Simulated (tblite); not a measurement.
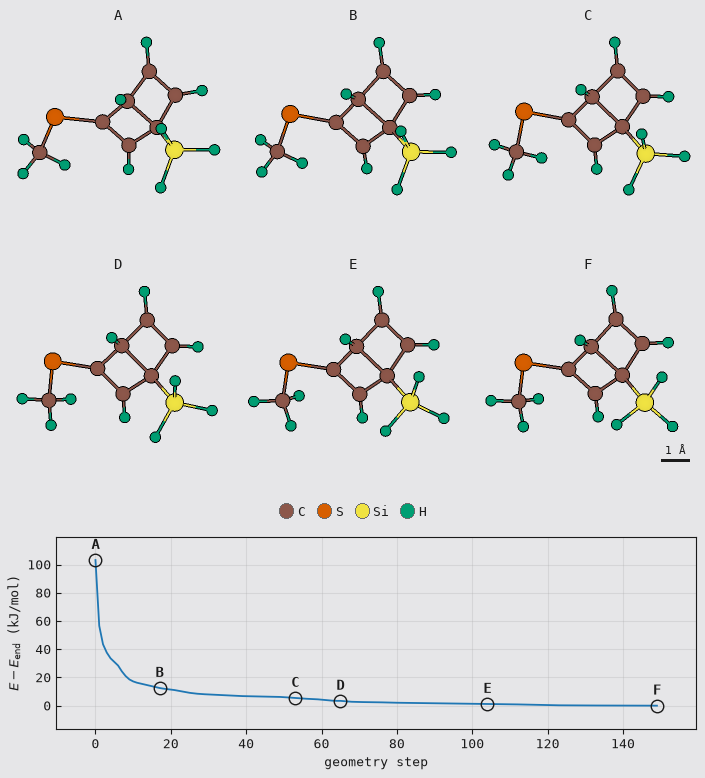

Frames of a relaxation of C$_{7}$H$_{10}$SSi, marked on the history of the run. The picture is a ball-and-stick view, seen at a tilt.

The calculation used tblite 0.8.0, GFN2-xTB geometry optimisation, gas phase. 

> What happens along the run?

After 149 geometry steps the energy has fallen by 103.2 kJ/mol. The atom that moves furthest after the best rigid fit is an H atom (1.25 Å). By element the largest moves are H 1.25 Å, C 0.33 Å, S 0.15 Å, Si 0.15 Å. Near-neighbour distances that change, for instance: C–C 1.491 → 1.567 Å, C–C 1.441 → 1.514 Å, C–S 1.796 → 1.740 Å, C–Si 1.845 → 1.885 Å. Among the angles between lasting bonds that change: Si–C–C 109.2° → 122.6°, C–S–C 111.4° → 99.2°, C–C–H 115.9° → 125.0°. Among other motions, torsion angles change about C–S by about 45°, C–Si by about 45°. From step 0 to 17: an H atom moves most (0.40 Å), energy −90.7 kJ/mol. From step 17 to 53: an H atom moves most (0.44 Å), energy −7.09 kJ/mol. From step 53 to 65: an H atom moves most (0.47 Å), energy −2.03 kJ/mol. From step 65 to 104: an H atom moves most (0.40 Å), energy −2.20 kJ/mol. From step 104 to 149: an H atom moves most (0.38 Å), energy −1.21 kJ/mol.

```json
{"step": "0", "E − E(0), kJ/mol": "0.00"}
{"step": "1", "E − E(0), kJ/mol": "-46.61"}
{"step": "2", "E − E(0), kJ/mol": "-59.71"}
{"step": "3", "E − E(0), kJ/mol": "-65.61"}
{"step": "4", "E − E(0), kJ/mol": "-69.65"}
{"step": "5", "E − E(0), kJ/mol": "-72.21"}
{"step": "6", "E − E(0), kJ/mol": "-74.77"}
{"step": "7", "E − E(0), kJ/mol": "-78.90"}
{"step": "8", "E − E(0), kJ/mol": "-82.23"}
{"step": "9", "E − E(0), kJ/mol": "-84.62"}
{"step": "10", "E − E(0), kJ/mol": "-86.03"}
{"step": "17", "E − E(0), kJ/mol": "-90.69"}
{"step": "25", "E − E(0), kJ/mol": "-94.12"}
{"step": "32", "E − E(0), kJ/mol": "-95.49"}
{"step": "39", "E − E(0), kJ/mol": "-96.44"}
{"step": "47", "E − E(0), kJ/mol": "-96.85"}
{"step": "54", "E − E(0), kJ/mol": "-97.98"}
{"step": "61", "E − E(0), kJ/mol": "-99.21"}
{"step": "69", "E − E(0), kJ/mol": "-100.55"}
{"step": "76", "E − E(0), kJ/mol": "-100.88"}
{"step": "83", "E − E(0), kJ/mol": "-101.24"}
{"step": "90", "E − E(0), kJ/mol": "-101.45"}
{"step": "98", "E − E(0), kJ/mol": "-101.83"}
{"step": "105", "E − E(0), kJ/mol": "-102.06"}
{"step": "112", "E − E(0), kJ/mol": "-102.32"}
{"step": "120", "E − E(0), kJ/mol": "-102.78"}
{"step": "127", "E − E(0), kJ/mol": "-103.05"}
{"step": "134", "E − E(0), kJ/mol": "-103.12"}
{"step": "142", "E − E(0), kJ/mol": "-103.19"}
{"step": "149", "E − E(0), kJ/mol": "-103.23"}
```

Time and hardware: the GFN2-xTB geometry optimisation behind this (19 atoms in its input) needed 2.4 s of wall time on one thread of Arm Neoverse N1, with a peak memory of 0.18 GiB. The host was shared, so the time is rough.
